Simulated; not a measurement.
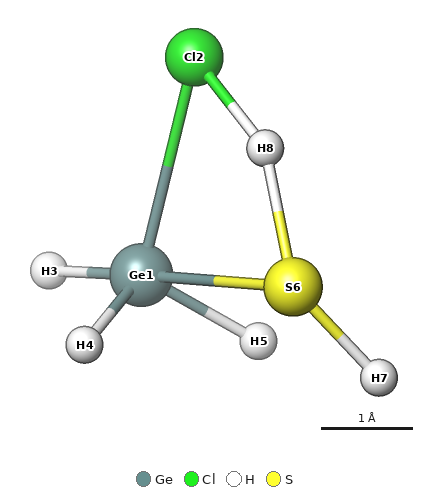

**Figure 1.** The structure as given in the input (ball-and-stick view, seen at a tilt; atoms are numbered from 1 in the order of the input). Sticks mark near contacts. Bond lengths as drawn: Cl–Ge 2.57 Å, Cl–H 1.54 Å, Ge–H 1.55 Å, Ge–S 2.55 Å and H–S 1.40 to 1.59 Å.

## Geometry relaxation, with input and output: GeH$_{5}$SCl

The run: geometry relaxation of GeH$_{5}$SCl. Method and program: RHF/def2-SVP.

The input holds or restrains some coordinates. It belongs to a series of runs on one base structure; here: pulled along the bonds that form and break, towards end A. Figures and captions count atoms from 1; the log counts them from 0 in places.

**What the program printed**
```
The last accepted step is kept in [file] (removed where the run ends without a failure and the disk answers)
Engine: dft, aarch64-unknown-linux-gnu
Functional definition: HF
  exchange = exact_x
  correlation = 0
967 factors; integrals over basis functions are off by at most 4.0e-4 eV
mean field evaluation 1: about -79854.5278 eV, gradient 1.8e1 eV
mean field evaluation 2: about -79854.5717 eV, gradient 1.8e1 eV
mean field evaluation 4: about -79855.7676 eV, gradient 2.3e0 eV
mean field evaluation 8: about -79855.7870 eV, gradient 6.8e-4 eV
mean field -79855.78701536 eV, -2934.6460446180 hartree, gradient 2.6e-5 eV, S^2 0.000000; 0 other end points of the search recorded, 0 dependent functions left out
the calculation of the forces begins
reference -79855.78701536 eV, -2934.6460446180 hartree; 35, 35 occupied and 58, 58 virtual orbitals, 967 factors
relax step   1: F+E_penalty+E_count = -79855.78701536 eV  Δ(F+E_penalty+E_count) = +0.000e0 eV  max|allowed force component| = 3.382e0 eV/Å  E_restraint = 30.37263116 eV  max|allowed force component, restraints' pulls added| = 3.337e1 eV/Å  Δτ_max = 0.0000 Å  (36 SCF iters, accepted)
  distance Ge 0 - S 5 = 2.5500 Å
  distance H 7 - Cl 1 = 1.5416 Å
  distance Ge 0 - Cl 1 = 2.5700 Å
  distance H 7 - S 5 = 1.5864 Å
these checks for a lower state are left out or cut short: starts, cluster_reference, orbital_swaps, neighbouring_geometries, increment
967 factors; integrals over basis functions are off by at most 4.9e-4 eV
mean field evaluation 16: about -79856.7229 eV, gradient 2.6e-4 eV
mean field -79856.72295041 eV, -2934.6804395966 hartree, gradient 3.6e-5 eV, S^2 0.000000; 0 other end points of the search recorded, 0 dependent functions left out
[... from here on the field's lines of each further geometry are left out, up to the last ...]
relax step   2: F+E_penalty+E_count = -79856.72295041 eV  Δ(F+E_penalty+E_count) = -9.359e-1 eV  max|allowed force component| = 2.936e0 eV/Å  E_restraint = 14.22262890 eV  max|allowed force component, restraints' pulls added| = 2.402e1 eV/Å  Δτ_max = 0.1949 Å  (38 SCF iters, accepted)
relax step   3: F+E_penalty+E_count = -79857.80026338 eV  Δ(F+E_penalty+E_count) = -1.077e0 eV  max|allowed force component| = 4.435e0 eV/Å  E_restraint = 4.57434362 eV  max|allowed force component, restraints' pulls added| = 1.248e1 eV/Å  Δτ_max = 0.1947 Å  (32 SCF iters, accepted)
relax step   4: F+E_penalty+E_count = -79858.99939495 eV  Δ(F+E_penalty+E_count) = -1.199e0 eV  max|allowed force component| = 3.452e0 eV/Å  E_restraint = 0.58353509 eV  max|allowed force component, restraints' pulls added| = 5.807e0 eV/Å  Δτ_max = 0.1949 Å  (30 SCF iters, accepted)
relax step   5: F+E_penalty+E_count = -79859.91933380 eV  Δ(F+E_penalty+E_count) = -9.199e-1 eV  max|allowed force component| = 1.281e0 eV/Å  E_restraint = 0.00732117 eV  max|allowed force component, restraints' pulls added| = 1.204e0 eV/Å  Δτ_max = 0.1914 Å  (33 SCF iters, accepted)
relax step   6: F+E_penalty+E_count = -79860.01016564 eV  Δ(F+E_penalty+E_count) = -9.083e-2 eV  max|allowed force component| = 8.687e-1 eV/Å  E_restraint = 0.01779274 eV  max|allowed force component, restraints' pulls added| = 3.590e-1 eV/Å  Δτ_max = 0.1997 Å  (32 SCF iters, accepted)
relax step   7: F+E_penalty+E_count = -79860.03021785 eV  Δ(F+E_penalty+E_count) = -2.005e-2 eV  max|allowed force component| = 8.131e-1 eV/Å  E_restraint = 0.01830178 eV  max|allowed force component, restraints' pulls added| = 1.478e-1 eV/Å  Δτ_max = 0.1110 Å  (31 SCF iters, accepted)
relax step   8: F+E_penalty+E_count = -79860.03308960 eV  Δ(F+E_penalty+E_count) = -2.872e-3 eV  max|allowed force component| = 9.154e-1 eV/Å  E_restraint = 0.01469855 eV  max|allowed force component, restraints' pulls added| = 6.977e-1 eV/Å  Δτ_max = 0.1954 Å  (32 SCF iters, accepted)
relax step   9: F+E_penalty+E_count = -79860.05455816 eV  Δ(F+E_penalty+E_count) = -2.147e-2 eV  max|allowed force component| = 8.091e-1 eV/Å  E_restraint = 0.01936963 eV  max|allowed force component, restraints' pulls added| = 3.241e-2 eV/Å  Δτ_max = 0.1494 Å  (31 SCF iters, accepted)
relax step  10: F+E_penalty+E_count = -79860.01984001 eV  Δ(F+E_penalty+E_count) = +3.472e-2 eV  max|allowed force component| = 1.423e0 eV/Å  E_restraint = 0.02703532 eV  max|allowed force component, restraints' pulls added| = 1.212e0 eV/Å  Δτ_max = 0.1950 Å  (30 SCF iters, rejected (line search))
relax step  11: F+E_penalty+E_count = -79860.05547427 eV  Δ(F+E_penalty+E_count) = -9.161e-4 eV  max|allowed force component| = 8.429e-1 eV/Å  E_restraint = 0.01912335 eV  max|allowed force component, restraints' pulls added| = 1.553e-1 eV/Å  Δτ_max = 0.0917 Å  (32 SCF iters, accepted)
the calculation of the forces begins
reference -79860.05638141 eV, -2934.8029409263 hartree; 35, 35 occupied and 58, 58 virtual orbitals, 967 factors
relax step  12: F+E_penalty+E_count = -79860.05638141 eV  Δ(F+E_penalty+E_count) = -9.071e-4 eV  max|allowed force component| = 8.354e-1 eV/Å  E_restraint = 0.01922810 eV  max|allowed force component, restraints' pulls added| = 9.080e-2 eV/Å  Δτ_max = 0.0269 Å  (32 SCF iters, accepted)
  distance Ge 0 - S 5 = 3.4633 Å
  distance H 7 - Cl 1 = 2.5749 Å
  distance Ge 0 - Cl 1 = 2.2098 Å
  distance H 7 - S 5 = 1.3688 Å
967 factors; integrals over basis functions are off by at most 7.3e-4 eV
mean field evaluation 96: about -79860.0549 eV, gradient 5.9e-1 eV
```

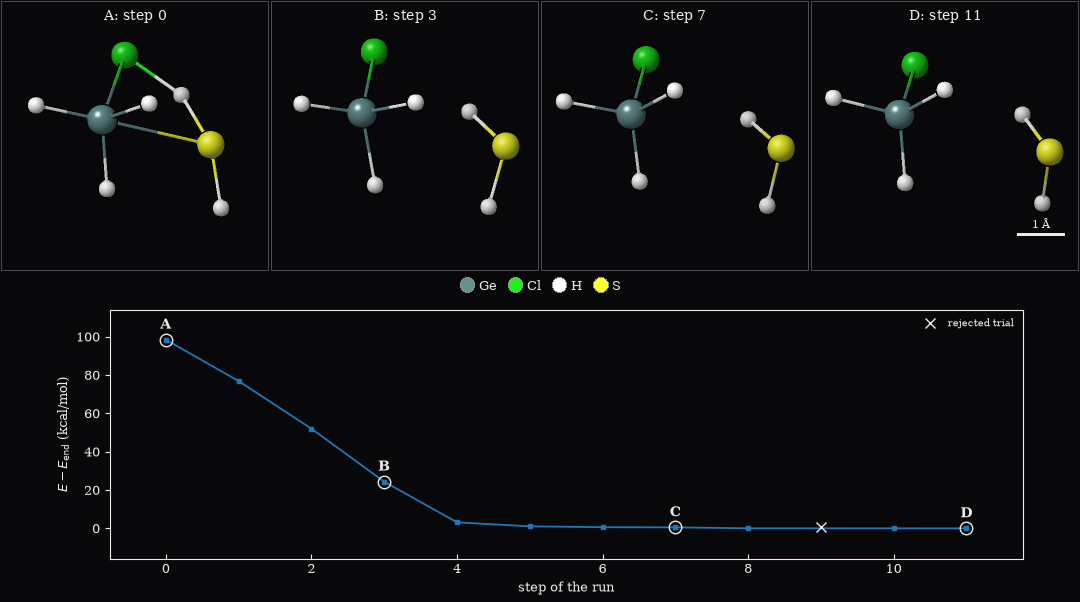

**Figure 2.** Frames of the restrained relaxation (ball-and-stick view, seen at a tilt) above the curves, on which the letters mark them (the first geometry is step 0 here and step 1 in the log).

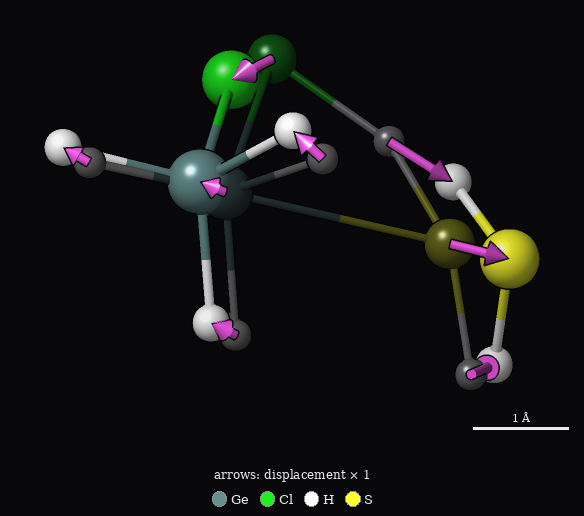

**Figure 3.** Start (faint) and end (solid) with the displacements as pink arrows, at true length (ball-and-stick view, seen at a tilt). The two geometries are laid on each other by the best rigid fit. After 11 geometry steps the energy has fallen by 98.5 kcal/mol. Largest force component: 3.4 eV/Å at the start, 0.84 eV/Å at the end. The line search rejected the trial step at point 9 (counted from 0) and went back. The largest move after the best rigid fit is that of H8, 0.81 Å. By element the largest moves are H 0.81 Å, S 0.65 Å, Cl 0.56 Å, Ge 0.31 Å. Distances before and after: Cl2–H8 1.542 → 2.575 Å, Ge1–S6 2.550 → 3.463 Å, Ge1–Cl2 2.570 → 2.210 Å, S6–H8 1.586 → 1.369 Å. Bonds break: Cl2–H8 (1.54 → 2.57 Å), Ge1–S6 (2.55 → 3.46 Å). Among the angles that change: H7–S6–H8 141.0° → 94.2°, Cl2–Ge1–H3 109.5° → 104.1°, H4–Ge1–H5 109.5° → 114.7°. (Atoms are counted from 1 in the order of the input.)

```
mean field -79860.05638141 eV, -2934.8029409263 hartree, gradient 3.6e-5 eV, S^2 0.000000; 1 other end points of the search recorded, 0 dependent functions left out
the calculation of the forces begins
reference -79860.05638141 eV, -2934.8029409263 hartree; 35, 35 occupied and 58, 58 virtual orbitals, 967 factors
Total energy: -79860.05638141 eV, -2934.8029409263 hartree
Atom 0 at     0.297040     0.056858    -0.073511 Å, force     0.399825    -0.064393     0.198293 eV/Å
Atom 1 at     0.323044    -0.158076     2.125643 Å, force     0.141930     0.032919    -0.285731 eV/Å
Atom 2 at     1.775281     0.034172    -0.467940 Å, force     0.000304     0.007349    -0.009786 eV/Å
Atom 3 at    -0.333026     1.396633    -0.416046 Å, force    -0.003376    -0.007802     0.020766 eV/Å
Atom 4 at    -0.426864    -1.150975    -0.646198 Å, force    -0.000414     0.008462    -0.008399 eV/Å
Atom 5 at    -3.056769     0.134963     0.786872 Å, force     0.160938    -0.193577     0.835378 eV/Å
Atom 6 at    -3.392928    -1.158137     0.723165 Å, force     0.018380     0.080557    -0.001314 eV/Å
Atom 7 at    -2.235877    -0.028237     1.869916 Å, force    -0.717587     0.136485    -0.749205 eV/Å
Dipole moment:    -0.010350    -0.161034    -0.357583 e Å
```

**Trajectory as extended XYZ (Å, eV, eV/Å), 12 frames, from step=1 to step=12**
```
8
Properties=species:S:1:pos:R:3:forces:R:3 step=1 energy=-79855.78701
Ge    0.0000    0.0000    0.0000   -0.9793   0.0071  -1.7235
Cl    0.0000    0.0000    2.5700    0.9396   0.2779  -0.9305
H     1.4616    0.0000   -0.5162    0.2551  -0.0476   1.1049
H    -0.7300    1.2648   -0.5162    1.4042   0.0695   0.0093
H    -0.7300   -1.2648   -0.5162    1.4154  -0.1109  -0.1234
S    -2.4199    0.0000    0.8041   -3.3819   1.0880  -0.0266
H    -3.1755   -0.8728    0.0121    1.1799   0.1405   1.6861
H    -1.4563    0.0000    2.0643   -0.8329  -1.4245   0.0035
8
Properties=species:S:1:pos:R:3:forces:R:3 step=2 energy=-79856.72295
Ge    0.1240    0.0001    0.0154   -2.9361   0.2562  -0.1484
Cl    0.1608    0.0028    2.5249    0.9023   0.1189  -2.0198
H     1.4817   -0.0004   -0.5105    1.8405  -0.0779   0.1386
H    -0.7096    1.2587   -0.5128    1.4796  -0.6787   0.6168
H    -0.7094   -1.2590   -0.5142    1.3899   0.6214   0.6543
S    -2.6000    0.0201    0.8758   -2.0272   2.6221   0.7953
H    -3.1734   -0.8809    0.0212    1.1567  -0.8215   1.6127
H    -1.6242   -0.0142    2.0022   -1.8057  -2.0405  -1.6494
8
Properties=species:S:1:pos:R:3:forces:R:3 step=3 energy=-79857.80026
Ge    0.2170    0.0026    0.0537   -4.4353   0.2489   0.3933
Cl    0.3223    0.0064    2.4542    0.4867   0.0121  -2.2248
H     1.5124   -0.0017   -0.5154    2.7310  -0.0884  -0.5108
H    -0.6922    1.2449   -0.4995    1.6017  -0.9445   0.8860
H    -0.6939   -1.2453   -0.4986    1.5090   0.9032   0.9381
S    -2.7510    0.0644    0.9222   -2.1103   2.3726   0.4417
H    -3.1574   -0.8971    0.0412    1.3401  -0.6423   1.5228
H    -1.8072   -0.0469    1.9441   -1.1229  -1.8616  -1.4463
8
Properties=species:S:1:pos:R:3:forces:R:3 step=4 energy=-79858.99940
Ge    0.2557    0.0024    0.0803   -3.4525   0.2256  -0.2529
Cl    0.4472    0.0137    2.3515    0.0941  -0.0386  -1.4928
H     1.5656   -0.0042   -0.5253    1.8780  -0.0770  -0.3904
H    -0.6521    1.2234   -0.4724    1.3326  -0.7520   0.8595
H    -0.6569   -1.2245   -0.4708    1.2650   0.7124   0.9149
S    -2.9322    0.1257    0.9595   -1.2325   0.7725   0.1798
H    -3.1209   -0.9112    0.0752    0.9907   0.1986   1.4207
H    -1.9564   -0.0980    1.9039   -0.8755  -1.0413  -1.2389
8
Properties=species:S:1:pos:R:3:forces:R:3 step=5 energy=-79859.91933
Ge    0.2039    0.0138   -0.0226   -0.0287   0.0037   0.3465
Cl    0.4469    0.0286    2.1710    0.0255  -0.0368  -0.2275
H     1.6319   -0.0163   -0.5121    0.2787  -0.0206  -0.2648
H    -0.5385    1.2930   -0.4024    0.1940  -0.1809  -0.0657
H    -0.5479   -1.2827   -0.3780    0.1870   0.2904   0.0160
S    -3.0992    0.2089    1.0021    0.6273  -1.2807   0.2824
H    -3.0518   -0.8971    0.1832   -0.0656   0.8635   0.7908
H    -2.0954   -0.2210    1.8608   -1.2181   0.3613  -0.8778
8
Properties=species:S:1:pos:R:3:forces:R:3 step=6 energy=-79860.01017
Ge    0.2368    0.0679   -0.0314    0.1339  -0.2589   0.1629
Cl    0.3770    0.0375    2.1723    0.1860   0.0539  -0.3215
H     1.6676   -0.0957   -0.5389    0.0494   0.0379   0.0213
H    -0.3760    1.3885   -0.4685    0.0621  -0.0143   0.0276
H    -0.6006   -1.1611   -0.4088    0.1822   0.1944  -0.0243
S    -3.0806    0.1536    0.9702    0.2625  -0.3956   0.6528
H    -3.1075   -1.0077    0.2983   -0.0074   0.1534   0.2193
H    -2.1668   -0.2557    1.9087   -0.8687   0.2292  -0.7380
8
Properties=species:S:1:pos:R:3:forces:R:3 step=7 energy=-79860.03022
Ge    0.2470    0.0599   -0.0468    0.3011  -0.1272   0.1628
Cl    0.3575    0.0085    2.1585    0.1589   0.0174  -0.3128
H     1.6990   -0.0612   -0.5102    0.0152   0.0326   0.0018
H    -0.3708    1.3814   -0.4724    0.0429  -0.0167   0.0162
H    -0.5420   -1.1727   -0.4877    0.0643   0.1114   0.0233
S    -3.0695    0.1728    0.9506    0.2406  -0.3311   0.7202
H    -3.1757   -1.0337    0.3820   -0.0099   0.0658   0.1206
H    -2.1956   -0.2278    1.9280   -0.8131   0.2478  -0.7321
8
Properties=species:S:1:pos:R:3:forces:R:3 step=8 energy=-79860.03309
Ge    0.2707    0.0665   -0.0604    0.4670  -0.0786   0.2137
Cl    0.3476   -0.0191    2.1477    0.1569   0.0146  -0.3210
H     1.7388   -0.0399   -0.4953   -0.0866   0.0163   0.0177
H    -0.3246    1.4030   -0.4649   -0.0030   0.0078  -0.0011
H    -0.5123   -1.1496   -0.5356    0.0286   0.0343  -0.0101
S    -3.0539    0.1722    0.8955    0.1484  -0.9154   0.6676
H    -3.3090   -1.1034    0.5066    0.0865   0.6068   0.1846
H    -2.2074   -0.2025    1.9083   -0.7979   0.3142  -0.7515
8
Properties=species:S:1:pos:R:3:forces:R:3 step=9 energy=-79860.05456
Ge    0.2865    0.0609   -0.0691    0.3918  -0.0580   0.1977
Cl    0.3263   -0.1100    2.1335    0.1575   0.0187  -0.2911
H     1.7583   -0.0066   -0.4832    0.0005   0.0056   0.0052
H    -0.3144    1.4085   -0.4280   -0.0144   0.0087   0.0074
H    -0.4738   -1.1381   -0.6125    0.0109   0.0030  -0.0077
S    -3.0594    0.1370    0.8209    0.1673  -0.1039   0.8091
H    -3.3352   -1.1570    0.6436    0.0141   0.0015   0.0324
H    -2.2383   -0.0675    1.8968   -0.7279   0.1245  -0.7530
8
Properties=species:S:1:pos:R:3:forces:R:3 step=10 energy=-79860.01984 accepted=F
Ge    0.2999    0.0449   -0.0817    0.3219  -0.0301   0.2559
Cl    0.2963   -0.2400    2.1142    0.1535   0.0178  -0.3561
H     1.7813    0.0465   -0.4659   -0.0027  -0.0043   0.0088
H    -0.3317    1.4005   -0.3657    0.0178  -0.0538  -0.0053
H    -0.4180   -1.1395   -0.7134    0.0276   0.0412   0.0242
S    -3.0699    0.1109    0.7273    0.3851  -0.6047   1.4233
H    -3.3319   -1.2188    0.8116    0.1250   0.6323  -0.0405
H    -2.2760    0.1227    1.8755   -1.0282   0.0017  -1.3103
8
Properties=species:S:1:pos:R:3:forces:R:3 step=11 energy=-79860.05547
Ge    0.2995    0.0576   -0.0723    0.3738  -0.0300   0.2013
Cl    0.3246   -0.1315    2.1292    0.1606   0.0001  -0.2904
H     1.7747    0.0168   -0.4777   -0.0023   0.0096   0.0074
H    -0.3208    1.4033   -0.4088    0.0017  -0.0049  -0.0106
H    -0.4419   -1.1415   -0.6408    0.0100  -0.0012   0.0065
S    -3.0542    0.1311    0.7883    0.1414  -0.2680   0.8429
H    -3.3956   -1.1621    0.7124    0.0308   0.1405  -0.0036
H    -2.2364   -0.0465    1.8716   -0.7159   0.1539  -0.7534
8
Properties=species:S:1:pos:R:3:forces:R:3 step=12 energy=-79860.05638
Ge    0.2970    0.0569   -0.0735    0.3998  -0.0644   0.1983
Cl    0.3230   -0.1581    2.1256    0.1419   0.0329  -0.2857
H     1.7753    0.0342   -0.4679    0.0003   0.0073  -0.0098
H    -0.3330    1.3966   -0.4160   -0.0034  -0.0078   0.0208
H    -0.4269   -1.1510   -0.6462   -0.0004   0.0085  -0.0084
S    -3.0568    0.1350    0.7869    0.1609  -0.1936   0.8354
H    -3.3929   -1.1581    0.7232    0.0184   0.0806  -0.0013
H    -2.2359   -0.0282    1.8699   -0.7176   0.1365  -0.7492
```

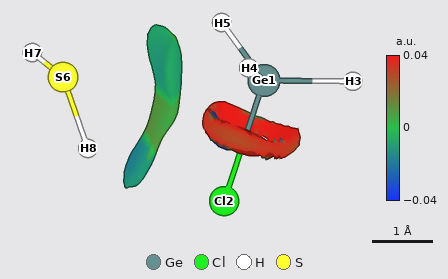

**Figure 4.** Non-covalent interaction (NCI) plot: the surface where the reduced density gradient is 0.6, for densities under 0.05 a.u., coloured by sign(λ₂)ρ; seen face on.

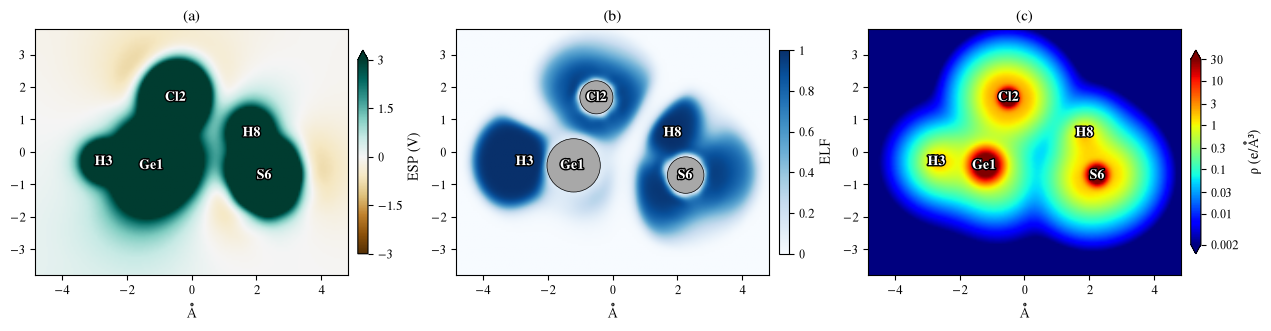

**Figure 5.** (a) electrostatic potential; (b) electron localisation function; (c) electron density on the plane of atoms Cl2, Ge1 and H3. Grey discs, where drawn, cover atomic cores.

The run was set up as follows.

**Input file**
```yaml
crystal:
  periodic: [false, false, false]
  atoms:
    - { symbol: Ge, position_ang: [0.0, 0.0, 0.0] }
    - { symbol: Cl, position_ang: [0.0, 0.0, 2.57] }
    - { symbol: H, position_ang: [1.4616, 0.0, -0.5162] }
    - { symbol: H, position_ang: [-0.73, 1.2648, -0.5162] }
    - { symbol: H, position_ang: [-0.73, -1.2648, -0.5162] }
    - { symbol: S, position_ang: [-2.4199, 0.0, 0.8041] }
    - { symbol: H, position_ang: [-3.1755, -0.8728, 0.0121] }
    - { symbol: H, position_ang: [-1.4563, 0.0, 2.0643] }
basis:
  gaussian: { orbitals: def2-SVP }
hamiltonian:
  xc: hf
relax:
  f_tol: 0.15
  max_steps: 25
  restrain:
    - { distance: [0, 5], at: 3.45, k: 30.0 }
    - { distance: [7, 1], at: 2.57, k: 30.0 }
    - { distance: [0, 1], at: 2.22, k: 30.0 }
    - { distance: [7, 5], at: 1.4, k: 30.0 }
output:
  orbitals: {}
```

Launched with:
```bash
dft run input.yaml --threads 1 --pin off --max-ram 2048MiB --backend cpu --events-out ev --progress --plain --runs-dir out
```

**Results in brief**

```csv
quantity,value
outcome,converged under the restraints of the input
total energy,−79860.0564 eV
mean-field energy,−79860.0564 eV
"largest force (length of the vector) at the end, held atoms and coordinates included",1.046 eV/Å
hardware,"1 thread of Arm Neoverse V1, 24 GiB of memory available, shared host"
wall time,27 s
peak memory,0.19 GiB
```
